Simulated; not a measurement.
# Simulated STM of Cr(100)-p(2x2)-C, hollow site, part 3 of 3

Wanted: filled- and empty-state images of Cr(100)-p(2x2)-C, hollow site.

Plane-wave DFT, PBE-D3(BJ), built-in PAW (the session's first sound run).

So far, work function, upper face (eV): step 2 (relaxing the slab) 4.18; step 3 (band densities for the images) 4.17.

## (4) The same run with other settings

Level of this step: plane-wave DFT, PBE-D3(BJ), built-in PAW; Tersoff-Hamann images.

A run with a changed input: it repeats the earlier run that gave the images with kpoints.mp_grid.grid from [10, 10, 1] to [3, 3, 1]; its output block differs too.

input.yaml reads:

```yaml
crystal:
  lattice:
    - [5.76, 0.0, 0.0]
    - [0.0, 5.76, 0.0]
    - [0.0, 0.0, 23.5725269226]
  atoms:
    - { symbol: Cr, position: [0.0, 0.0, 0.3605892583], spin: 2.0 }
    - { symbol: Cr, position: [0.0, 0.5, 0.3605892583], spin: 2.0 }
    - { symbol: Cr, position: [0.5, 0.0, 0.3605892583], spin: 2.0 }
    - { symbol: Cr, position: [0.5, 0.5, 0.3605892583], spin: 2.0 }
    - { symbol: Cr, position: [0.25, 0.25, 0.4216773209], spin: -2.0 }
    - { symbol: Cr, position: [0.25, 0.75, 0.4216773209], spin: -2.0 }
    - { symbol: Cr, position: [0.75, 0.25, 0.4216773209], spin: -2.0 }
    - { symbol: Cr, position: [0.75, 0.75, 0.4216773209], spin: -2.0 }
    - { symbol: Cr, position: [-0.001830051, -0.001830051, 0.4820434455], spin: 2.0 }
    - { symbol: Cr, position: [-0.001830051, 0.501830051, 0.4820434455], spin: 2.0 }
    - { symbol: Cr, position: [0.501830051, -0.001830051, 0.4820434455], spin: 2.0 }
    - { symbol: Cr, position: [0.501830051, 0.501830051, 0.4820434455], spin: 2.0 }
    - { symbol: Cr, position: [0.25, 0.25, 0.5376326731], spin: -2.0 }
    - { symbol: Cr, position: [0.25, 0.75, 0.5444278831], spin: -2.0 }
    - { symbol: Cr, position: [0.75, 0.25, 0.5444278831], spin: -2.0 }
    - { symbol: Cr, position: [0.75, 0.75, 0.5443334519], spin: -2.0 }
    - { symbol: Cr, position: [0.009451708, 0.009451708, 0.6020652151], spin: 2.0 }
    - { symbol: Cr, position: [0.009451708, 0.490548292, 0.6020652151], spin: 2.0 }
    - { symbol: Cr, position: [0.490548292, 0.009451708, 0.6020652151], spin: 2.0 }
    - { symbol: Cr, position: [0.490548292, 0.490548292, 0.6020652151], spin: 2.0 }
    - { symbol: C, position: [0.25, 0.25, 0.6248998558] }
magnetization:
  spin_polarized: true
kpoints:
  mp_grid: { grid: [3, 3, 1] }
hamiltonian:
  xc: pbe
  dispersion: d3bj
scf:
  occupations: { method: fermi_dirac, width: 0.05 }
  convergence: { dr2_threshold: 1.0e-09 }
  n_extra_bands: 39
efield:
  axis: 3
  dipole_correction: true
  ramp_position: 0.97
  ramp_width: 0.06
output:
  band_densities: [{ e_range: [-0.4, 0] }, { e_range: [0, 0.4] }]
  write_potential: true
  write_density: true
  volumetric_format: npy
```

Command:

```sh
dft run input.yaml --threads 4 --pin off --max-ram 12288MiB --backend cpu --events-out ev --progress --plain --runs-dir out
```

Numbers of over 12 decimals in the logs are rounded to 6 here.

The log of the run:

```text
[...]
Crystal: 21 atoms, lattice volume = 782.080 Å³
Basis set: ecut = 420 eV, 15363 PW (Γ)
Bands: 181, of which v1, the nominal top of the filled ones, is band 142 counted from 1 (141 counted from 0)
Symmetry: 8 space group operations
k-points: 3 of 9
[...]
Starting moments: Σ|m| = 40 μB on 20 of 21 sites
[...]
SCF iter   1: F=—  HF=-67847.166643 eV  |F-HF|=—  |Δ(HF+E_count)|=         —  Δρ=7.67e-2 (↑7.67e-2 ↓7.55e-2)  dr2=1.60e2  dr2_m=1.24e1  M=8.429 μB ∫|m|=20.842 μB  β_m=1.00  ethr=3.10e-3  p=-0.000 e·Å  D=-1.12e-6 V/Å  ΔV_dip=0.00 eV  dr2_dipole=4.53e0  V_vac-E_F(+/−)=6.48/6.48 eV  ⟨swp⟩=10.8  Hψ=5566  notcnv=0  defer=2
[...]
SCF iter  19: F=-67800.649475 eV  HF=-67800.649475 eV  |F-HF|=1.60e-10  |Δ(HF+E_count)|=  1.31e-10  Δρ=6.02e-8 (↑6.02e-8 ↓4.36e-8)  dr2=1.44e-10  dr2_m=3.76e-12  M=13.876 μB ∫|m|=38.087 μB  ethr=1.00e-12  p=-0.085 e·Å  D=-1.97e-2 V/Å  ΔV_dip=0.46 eV  dr2_dipole=2.37e-11  V_vac-E_F(+/−)=4.19/3.73 eV  ⟨swp⟩=11.8  Hψ=4012  notcnv=0
SCF 1 converged in 19 iterations: F = -67800.649475 eV  dr2 = 1.44e-10
[...]
SCF converged after 19 iterations
Magnetization: 13.8756 μB (148.9378 up, 135.0622 down)
Absolute magnetization: 38.0872 μB (∫|ρ↑−ρ↓|, with the PAW one-centre terms)
[...]
Per-site moments (μB) at R_I (Å): [(2.596708, 1.028838), (2.596708, 1.028838), (2.596708, 1.028838), (2.596708, 1.028838), (-1.511458, 1.028838), (-1.464557, 1.024820), (-1.464557, 1.024820), (-1.461233, 1.019767), (1.150442, 1.004099), (1.150442, 1.004099), (1.150442, 1.004099), (1.150442, 1.004099), (-0.965307, 0.848557), (-1.309564, 1.010337), (-1.309564, 1.010337), (-1.310005, 1.030648), (1.728971, 0.838226), (1.728971, 0.838226), (1.728971, 0.838226), (1.728971, 0.838226), (-0.182533, 0.838226)]
Free energy (F): -67800.649475 eV
[...]
Internal energy: -67800.554900 eV  (E = F + TS)
E sigma→0 (E₀):  -67800.602187 eV
Entropy (-TS):   -0.094575 eV (-4.504 meV/atom)
Fermi energy:    3.209737 eV
Dipole field:    D = -0.019658 V/Å  (p = -0.084964 e·Å, saw-weighted, corrected)
Work function:   Φ+ = 4.1939 eV   Φ− = 3.7306 eV
[...]
--- Band table (eV; the first three rows and the last of 6) ---
  k-point 0 ↑: bands = [... 138 lower, 2.4352, 2.8296, 2.8365, 2.9698, 3.0149, 3.0195, 3.0476, 3.0740, ... 35 higher]
  k-point 1 ↑: bands = [... 138 lower, 2.5404, 2.5644, 2.5695, 2.6234, 2.6598, 2.7408, 2.8493, 2.9163, ... 35 higher]
  k-point 2 ↑: bands = [... 138 lower, 2.2115, 2.2664, 2.3216, 2.3869, 2.3989, 2.4443, 2.5346, 2.5346, ... 35 higher]
  k-point 2 ↓: bands = [... 138 lower, 3.8950, 3.9124, 3.9896, 4.0487, 4.0689, 4.1048, 4.1164, 4.1928, ... 35 higher]
--- Band densities, each state counted as filled ---
  window                                       electrons  max residual (eV)  cut levels
  e_range: [-0.4, 0]                 3.888889 + 1.222222             2.9e-6           0
  e_range: [0, 0.4]                  3.777778 + 2.666667             3.2e-6           0
```

The job ended after 76 s (4 threads of Arm Neoverse V1, shared host; peak memory 3.1 GiB).

```tsv
quantity	this run	earlier run	difference
work function, upper face (eV)	4.194	4.174	0.020
work function, lower face (eV)	3.731	3.676	0.054
dipole along the normal (e·Å)	-0.08496	-0.09127	0.0063
total moment (μB)	13.88	13.71	0.16
decay constant at -0.4 V (Å⁻¹)	1.080	1.088	-0.0078
corrugation at -0.4 V, setpoint from 3 Å (Å)	0.04187	0.1884	-0.15
corrugation at -0.4 V, setpoint from 3 Å, polarised tip (Å)	0.05338	0.2420	-0.19
decay constant at +0.4 V (Å⁻¹)	1.058	1.071	-0.013
corrugation at +0.4 V, setpoint from 3 Å (Å)	0.6555	0.5916	0.064
```

What moves beyond 0.01 in its unit (for the dipole 0.5 % and 5e-5 e·Å, for corrugations under 0.1 Å a tenth of their size): corrugation at -0.4 V, setpoint from 3 Å, polarised tip (-0.189 Å), corrugation at -0.4 V, setpoint from 3 Å (-0.147 Å), dipole along the normal (+0.00631 e·Å), total moment (+0.164 μB) and corrugation at +0.4 V, setpoint from 3 Å (+0.0638 Å), among others.

The change shows in the results, which are not taken further.

## (5) A changed input

Another changed input: it repeats the earlier run that gave the images with scf.occupations.method from fermi_dirac to cold, scf.occupations.width from 0.05 to 0.01 and scf.eigensolver.kind to davidson; its output block differs too.

Edit input.yaml of step 4 so:

```diff
@@ -30,3 +30,3 @@
 kpoints:
-  mp_grid: { grid: [3, 3, 1] }
+  mp_grid: { grid: [10, 10, 1] }
 hamiltonian:
@@ -35,5 +35,6 @@
 scf:
-  occupations: { method: fermi_dirac, width: 0.05 }
+  occupations: { method: cold, width: 0.01 }
   convergence: { dr2_threshold: 1.0e-09 }
   n_extra_bands: 39
+  eigensolver: { kind: davidson }
 efield:
```

The log of the run:

```text
[...]
Crystal: 21 atoms, lattice volume = 782.080 Å³
Basis set: ecut = 420 eV, 15363 PW (Γ)
Bands: 181, of which v1, the nominal top of the filled ones, is band 142 counted from 1 (141 counted from 0)
Symmetry: 8 space group operations
k-points: 21 of 100
[...]
Starting moments: Σ|m| = 40 μB on 20 of 21 sites
[...]
SCF iter  13: F=—  HF=-67800.518532 eV  |F-HF|=—  |Δ(HF+E_count)|=         —  Δρ=5.23e-5 (↑5.23e-5 ↓3.96e-5)  dr2=7.87e-5  dr2_m=3.12e-6  M=13.637 μB ∫|m|=38.282 μB  β_m=0.63  ethr=2.31e-8  p=-0.094 e·Å  D=-2.18e-2 V/Å  ΔV_dip=0.51 eV  dr2_dipole=8.15e-7  V_vac-E_F(+/−)=4.18/3.67 eV  ⟨swp⟩=5.4  Hψ=18016  notcnv=0  defer=5
[...]
iteration 13: the input's own smearing fills from here on; a Gaussian of 0.01 eV has filled iterations ahead of it
SCF iter  14: F=—  HF=-67800.518540 eV  |F-HF|=—  |Δ(HF+E_count)|=   7.99e-6  S|Δr|=    0.00e0  Δρ=7.87e-5 (↑7.01e-5 ↓7.87e-5)  dr2=2.56e-4  dr2_m=2.31e-6  M=13.635 μB ∫|m|=38.282 μB  β_m=0.47  ethr=2.31e-8  p=-0.094 e·Å  D=-2.18e-2 V/Å  ΔV_dip=0.51 eV  dr2_dipole=3.98e-6  V_vac-E_F(+/−)=4.18/3.67 eV  ⟨swp⟩=5.3  Hψ=17297  notcnv=0  defer=4  recentre
[...]
SCF iter  26: F=-67800.518530 eV  HF=-67800.518530 eV  |F-HF|=2.18e-10  |Δ(HF+E_count)|=   1.75e-9  S|Δr|=    0.00e0  Δρ=1.60e-7 (↑1.60e-7 ↓7.92e-8)  dr2=5.73e-10  dr2_m=3.68e-11  M=13.634 μB ∫|m|=38.285 μB  ethr=5.10e-12 (applied; sched 1.00e-12)  p=-0.094 e·Å  D=-2.17e-2 V/Å  ΔV_dip=0.51 eV  dr2_dipole=7.16e-12  V_vac-E_F(+/−)=4.18/3.67 eV  ⟨swp⟩=2.0  Hψ=13567  notcnv=0
SCF 1 converged in 26 iterations: F = -67800.518530 eV  dr2 = 5.73e-10
[...]
this state was not tested for a lower state beside it, because cold or Methfessel-Paxton smearing, or corrected tetrahedra, fill the levels in a way that the test cannot read (fill_not_monotonic; see scf.lower_state_search)
SCF converged after 26 iterations
Magnetization: 13.6342 μB (148.8171 up, 135.1829 down)
Absolute magnetization: 38.2850 μB (∫|ρ↑−ρ↓|, with the PAW one-centre terms)
[...]
Per-site moments (μB) at R_I (Å): [(2.571741, 1.028838), (2.571741, 1.028838), (2.571741, 1.028838), (2.571741, 1.028838), (-1.514947, 1.028838), (-1.480892, 1.024820), (-1.480892, 1.024820), (-1.468821, 1.019767), (1.150941, 1.004099), (1.150941, 1.004099), (1.150941, 1.004099), (1.150941, 1.004099), (-1.009103, 0.848557), (-1.340624, 1.010337), (-1.340624, 1.010337), (-1.339524, 1.030648), (1.748214, 0.838226), (1.748214, 0.838226), (1.748214, 0.838226), (1.748214, 0.838226), (-0.186638, 0.838226)]
Free energy (F): -67800.518530 eV
[...]
Internal energy: -67800.518356 eV  (E = F + TS)
E sigma→0 (E₀):  -67800.518472 eV
Entropy (-TS):   -0.000174 eV (-0.008 meV/atom)
Fermi energy:    3.223623 eV
Step filling:    the computed levels leave a gap of 0.0024 eV = 0.2 smearing widths at the electron count; against every level under it full and every level over it empty, smearing changes F+E_penalty+E_count by -0.066 meV and its σ→0 estimate by -7.86e-3 meV
Dipole field:    D = -0.021717 V/Å  (p = -0.093862 e·Å, saw-weighted, corrected)
Work function:   Φ+ = 4.1816 eV   Φ− = 3.6697 eV
[...]
--- Band table (eV; the first three rows and the last of 42) ---
  k-point 0 ↑: bands = [... 138 lower, 2.4857, 2.8713, 2.8762, 3.0208, 3.0567, 3.0671, 3.0866, 3.1257, ... 35 higher]
  k-point 1 ↑: bands = [... 138 lower, 2.5321, 2.8963, 2.8992, 2.9417, 2.9423, 3.0560, 3.1332, 3.1378, ... 35 higher]
  k-point 2 ↑: bands = [... 138 lower, 2.6187, 2.6828, 2.7374, 2.8511, 2.8573, 2.9569, 3.0076, 3.0950, ... 35 higher]
  k-point 20 ↓: bands = [... 138 lower, 4.0469, 4.0835, 4.1291, 4.1291, 4.1522, 4.2461, 4.2603, 4.3312, ... 35 higher]
--- Band densities, each state counted as filled ---
  window                                       electrons  max residual (eV)  cut levels
  e_range: [-0.4, 0]                 4.140000 + 1.490000             2.0e-5           0
  e_range: [0, 0.4]                  4.260000 + 2.040000             4.7e-4           0
```

Run time: 15 min. Hardware: 4 threads; peak memory 6.3 GiB; 59 min of CPU time.

Numbers from this step:

```yaml
energy_at_zero_smearing: -67800.5185 eV
total_moment: 13.63 μB
work_function_upper_face: 4.182 eV
work_function_lower_face: 3.670 eV
dipole_along_the_normal: -0.09386 e·Å
decay_constant_at_plus_0p4_v: 1.072 Å⁻¹
step_between_the_vacuum_levels: 0.5119 eV
```

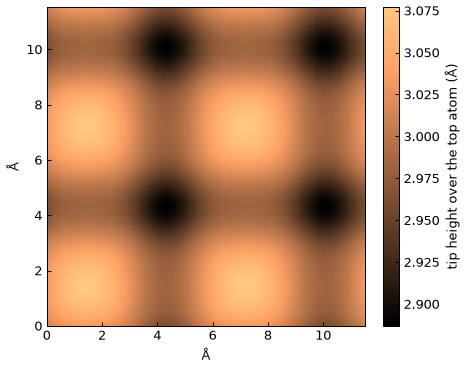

Tip height over the top atom over a1 and a2. Constant current at the density 6.653e-05 e/Å^3, sample bias -0.4 V. The cell is repeated, with its origin at the lower left corner.

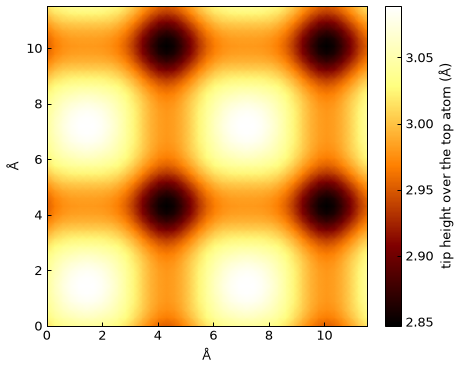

Tip height over the top atom over a1 and a2. Constant current at the density 8.649e-05 e/Å^3, sample bias -0.4 V, tip polarisation 0.4 along the up spin. The cell is repeated, with its origin at the lower left corner.

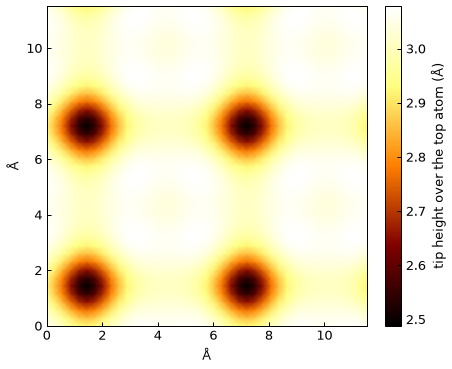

Tip height over the top atom over a1 and a2. Constant current at the density 9.748e-05 e/Å^3, sample bias +0.4 V. The cell is repeated, with its origin at the lower left corner.

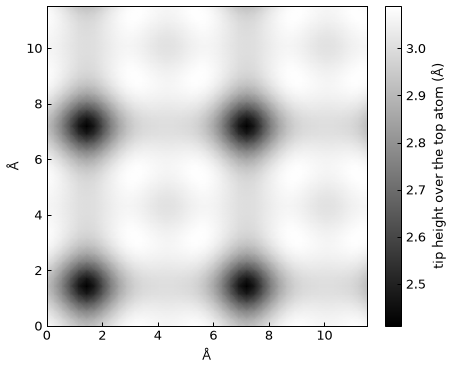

Tip height over the top atom over a1 and a2. Constant current at the density 1.033e-04 e/Å^3, sample bias +0.4 V, tip polarisation 0.4 along the up spin. The cell is repeated, with its origin at the lower left corner.

```tsv
quantity	this run	earlier run	difference
work function, upper face (eV)	4.182	4.174	0.0077
work function, lower face (eV)	3.670	3.676	-0.0064
dipole along the normal (e·Å)	-0.09386	-0.09127	-0.0026
total moment (μB)	13.63	13.71	-0.078
decay constant at -0.4 V (Å⁻¹)	1.088	1.088	6.4e-4
corrugation at -0.4 V, setpoint from 3 Å (Å)	0.1916	0.1884	0.0032
corrugation at -0.4 V, setpoint from 3 Å, polarised tip (Å)	0.2452	0.2420	0.0032
decay constant at +0.4 V (Å⁻¹)	1.072	1.071	5.9e-4
corrugation at +0.4 V, setpoint from 3 Å (Å)	0.5924	0.5916	7.7e-4
```

What moves beyond 0.01 in its unit (for the dipole 0.5 % and 5e-5 e·Å, for corrugations under 0.1 Å a tenth of their size): dipole along the normal (-0.00259 e·Å) and total moment (-0.0778 μB).

## (6) Outcome

| Quantity | Value |
| --- | --- |
| work function | 4.17 eV |
| filled states, sample bias -0.05 V, setpoint the mean density at 3 Å | corrugation 0.18 Å, highest 0.8 Å off the nearest upper atom (C) |
| filled states, sample bias -0.05 V, setpoint the mean density at 4.5 Å | corrugation 0.19 Å, highest over C |
| filled states, sample bias -0.4 V, setpoint the mean density at 3 Å | corrugation 0.19 Å, highest over C |
| filled states, sample bias -0.4 V, setpoint the mean density at 4.5 Å | corrugation 0.13 Å, highest over C |
| filled states, sample bias -1.2 V, setpoint the mean density at 3 Å | corrugation 0.059 Å, highest over C |
| filled states, sample bias -1.2 V, setpoint the mean density at 4.5 Å | corrugation 0.045 Å, highest over C |
| empty states, sample bias +0.05 V, setpoint the mean density at 3 Å | corrugation 0.53 Å, highest over Cr |
| empty states, sample bias +0.05 V, setpoint the mean density at 4.5 Å | corrugation 0.33 Å, highest over Cr |
| empty states, sample bias +0.4 V, setpoint the mean density at 3 Å | corrugation 0.59 Å, highest over Cr |
| empty states, sample bias +0.4 V, setpoint the mean density at 4.5 Å | corrugation 0.37 Å, highest over Cr |
| empty states, sample bias +1.2 V, setpoint the mean density at 3 Å | corrugation 0.54 Å, highest 0.9 Å off the nearest upper atom (Cr) |
| empty states, sample bias +1.2 V, setpoint the mean density at 4.5 Å | corrugation 0.34 Å, highest over Cr |

What this shows: The bright spots lie over a point to the side of C or, by bias and height, over C in the filled states and over Cr or, by bias and height, over a point to the side of Cr in the empty states, with corrugations from 0.045 to 0.59 Å. Filled states show C and empty states show Cr: the contrast follows the local density of states, not the height of the atoms alone. Between 3 and 5 Å the density falls as exp(−2κz) with κ from 1.03 to 1.13 Å⁻¹, so the current drops by a factor of 7.9 to 9.6 per ångström. A spin-polarised tip changes the corrugation; over all biases run the largest change is from 0.34 to 0.44 Å. Windows of 0.1 eV or less hold few states of the mesh, so their images are sensitive to sampling. The Tersoff-Hamann model takes an s-wave tip and leaves out forces between tip and sample. The in-plane cell was held at the value typed in, not relaxed. The magnetic order is the one reached from the typed start; other orders were not compared.

[Logs are printed without paths, hosts, clocks, repeated set-up lines and the standing remarks that a program may print on its own settings, such as how far it seeks lower states.]

[Hosts, paths, dates, database ids (printed as entryN), source tags and the programs' standing remarks are cut or masked in the printed files.]
